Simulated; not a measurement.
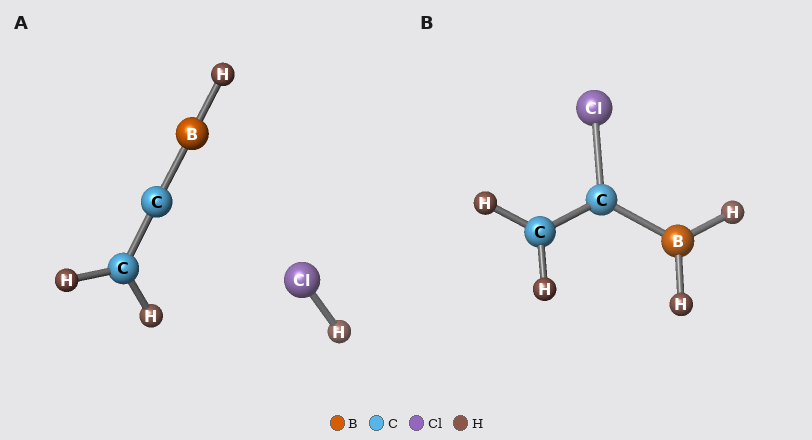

2 stationary structures of one formula. Geometries: PBE-D4/def2-SVP. Electronic energies: PBE-D4/def2-SVP, without zero-point energy. No frequency run is at hand to confirm each as a minimum. Each is one conformer, not always the lowest.

Question: Which structure is the most stable?

Answer: B is lowest (Cs); A lies 1.800 eV above it (Cs).

Timing: of two timed runs behind this (inputs of 8 atoms), the shorter took 7.5 s of wall time and the longer 16 s, on 2 threads of Intel Xeon 6975P-C. The hosts were shared, and the program was a development build.
